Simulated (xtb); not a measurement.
**GFN2-xTB run of BH2SO2 (SMILES OB(O)[S])**

What is the vertical doublet–quartet gap of BH2SO2 at GFN2-xTB? 

Program for the calculation: xtb 6.7.1.

8 further runs of the same task are left out: 8 set aside as unsound or not needed.

## 1. The system as given

BH2SO2: 6 atoms, total charge 0, spin state doublet. SMILES: `OB(O)[S]`. The shape is that of a PBE0-D4/def2-TZVP optimisation. This is one conformer, not always the lowest.

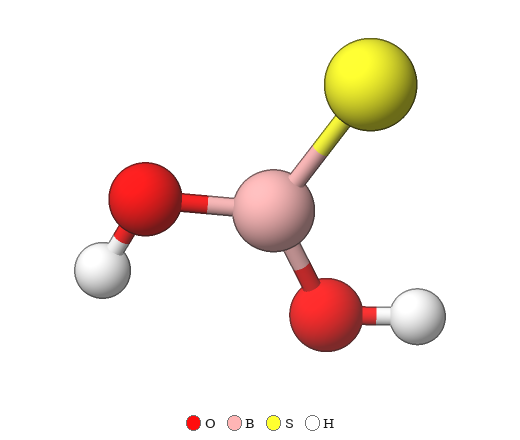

The structure, seen from a chosen angle (oxygen red, boron pink, sulfur yellow, hydrogen white).

## 2. Energy and forces at GFN2-xTB

.CHRG reads:

```
0
```

.UHF reads:

```
1
```

geom.xyz reads:

```xyz
6

O      0.166800     1.048300    -0.381600
B     -0.131800    -0.234300    -0.021200
O      0.605100    -0.858600     0.929400
S     -1.507300    -1.149900    -0.785000
H     -0.396500     1.425800    -1.059600
H      1.306000    -0.295400     1.271800
```

Started as:

```console
$ xtb --json --gfn2 --grad -- geom.xyz | tee run.log
```

The log of the run:

```text
* xtb version 6.7.1
[...]
          :  # basis functions                  24          :
[...]
          :  # electrons                        23          :
[...]
          :  Hamiltonian                  GFN2-xTB          :
[...]
          :  net charge                          0          :
          :  unpaired electrons                  1          :
[...]
   *** convergence criteria satisfied after 15 iterations ***
[...]
         ::                     SUMMARY                     ::
         :::::::::::::::::::::::::::::::::::::::::::::::::::::
         :: total energy             -13.691549555875 Eh    ::
         :: gradient norm              0.020331170849 Eh/a0 ::
         :: HOMO-LUMO gap              5.791722016811 eV    ::
         ::.................................................::
         :: SCC energy               -13.759637013488 Eh    ::
         :: -> isotropic ES            0.079933295145 Eh    ::
         :: -> anisotropic ES         -0.002424259298 Eh    ::
         :: -> anisotropic XC         -0.001221722116 Eh    ::
         :: -> dispersion             -0.002506992034 Eh    ::
         :: repulsion energy           0.068087457614 Eh    ::
         :: add. restraining           0.000000000000 Eh    ::
         :: total charge              -0.000000000000 e     ::
         :::::::::::::::::::::::::::::::::::::::::::::::::::::
[...]
        12        1.3922           -0.3973988             -10.8138 (HOMO)
        13                         -0.1845570              -5.0221 (LUMO)
[...]
     #   Z          covCN         q      C6AA      α(0)
     1   8          1.595    -0.475    22.401     6.387
     2   5          2.473     0.489    16.758     7.240
     3   8          1.597    -0.450    21.886     6.314
     4  16          0.904    -0.205   147.769    20.561
     5   1          0.806     0.318     0.669     1.285
     6   1          0.805     0.323     0.655     1.271
[...]
     #   Z sym  total        # sym  WBO       # sym  WBO       # sym  WBO
 ---------------------------------------------------------------------------
     1   8      2.145 --     2      1.168     5      0.879
     2   5      3.384 --     3      1.210     1      1.168     4      0.995
     3   8      2.172 --     2      1.210     6      0.871
     4  16      1.069 --     2      0.995
     5   1      0.899 --     1      0.879
     6   1      0.895 --     3      0.871
 ---------------------------------------------------------------------------
[...]
molecular dipole:
                 x           y           z       tot (Debye)
 q only:        0.356       0.695      -0.024
   full:        0.663       0.988       0.103       3.034
molecular quadrupole (traceless):
[...]
          | TOTAL ENERGY              -13.691549555875 Eh   |
          | GRADIENT NORM               0.020331170849 Eh/α |
          | HOMO-LUMO GAP               5.791722016811 eV   |
           -------------------------------------------------
[...]
```

Standard error:

```text
normal termination of xtb
```

It took 0.021 s on 1 thread of Arm Neoverse V1, shared host.

## 3. The quartet, same level

in.coord reads:

```
$coord angs
     0.1668000     1.0483000    -0.3816000  O
    -0.1318000    -0.2343000    -0.0212000  B
     0.6051000    -0.8586000     0.9294000  O
    -1.5073000    -1.1499000    -0.7850000  S
    -0.3965000     1.4258000    -1.0596000  H
     1.3060000    -0.2954000     1.2718000  H
$end
```

Started as:

```console
$ xtb in.coord --gfn2 --uhf 3 --grad --dipole > xtb.out
```

The log of the run (excerpt; [...] marks lines left out):

```text
* xtb version 6.7.1
[...]
          :  # basis functions                  24          :
[...]
          :  # electrons                        23          :
[...]
          :  Hamiltonian                  GFN2-xTB          :
[...]
          :  net charge                          0          :
          :  unpaired electrons                  3          :
[...]
   *** convergence criteria satisfied after 18 iterations ***
[...]
         ::                     SUMMARY                     ::
         :::::::::::::::::::::::::::::::::::::::::::::::::::::
         :: total energy             -13.426228148601 Eh    ::
         :: gradient norm              0.113250505376 Eh/a0 ::
         :: HOMO-LUMO gap              1.037815791987 eV    ::
         ::.................................................::
         :: SCC energy               -13.494315606215 Eh    ::
         :: -> isotropic ES            0.088337809153 Eh    ::
         :: -> anisotropic ES         -0.002475610344 Eh    ::
         :: -> anisotropic XC          0.000416581235 Eh    ::
         :: -> dispersion             -0.002552651079 Eh    ::
         :: repulsion energy           0.068087457614 Eh    ::
         :: add. restraining           0.000000000000 Eh    ::
         :: total charge              -0.000000000000 e     ::
         :::::::::::::::::::::::::::::::::::::::::::::::::::::
[...]
        13        1.0000           -0.1267811              -3.4499 (HOMO)
        14                         -0.0886421              -2.4121 (LUMO)
[...]
molecular dipole:
                 x           y           z       tot (Debye)
 q only:       -0.475       0.085      -0.459
   full:       -0.338       0.305      -0.445       1.618
molecular quadrupole (traceless):
[...]
          | TOTAL ENERGY              -13.426228148601 Eh   |
          | GRADIENT NORM               0.113250505376 Eh/α |
          | HOMO-LUMO GAP               1.037815791987 eV   |
           -------------------------------------------------
[...]
```

Standard error:

```text
normal termination of xtb
```

Wall time 0.021 s (1 thread of Arm Neoverse V1, shared host).

## 4. What came out

Level: GFN2-xTB.

| quantity | value |
| --- | --- |
| doublet: total energy | -13.69155 Eh |
| doublet: dipole moment | 3.03 D |
| doublet: HOMO energy (partly filled) | -10.81 eV |
| doublet: LUMO energy | -5.02 eV |
| doublet: dispersion energy | -6.58 kJ/mol |
| doublet: largest force on an atom | 0.630 eV/Å |
| doublet: mean polarisability (D4 model) | 43.1 bohr³ |
| quartet: total energy | -13.42623 Eh |
| quartet: dipole moment | 1.62 D |
| quartet: HOMO energy (partly filled) | -3.45 eV |
| quartet: LUMO energy | -2.41 eV |
| quartet: dispersion energy | -6.70 kJ/mol |
| quartet: largest force on an atom | 4.018 eV/Å |
| quartet: mean polarisability (D4 model) | 43.0 bohr³ |
| vertical energy of the quartet above the doublet | 7.220 eV |

**Reading.** The method runs without spin polarisation, so open shells lack the exchange term that lowers high spin: such gaps come out too high and can have the wrong sign. The largest force (doublet) is 0.63 eV/Å: the shape isn't a stationary point for this species at this level. At this shape the quartet lies 7.22 eV (166 kcal/mol) above the doublet.
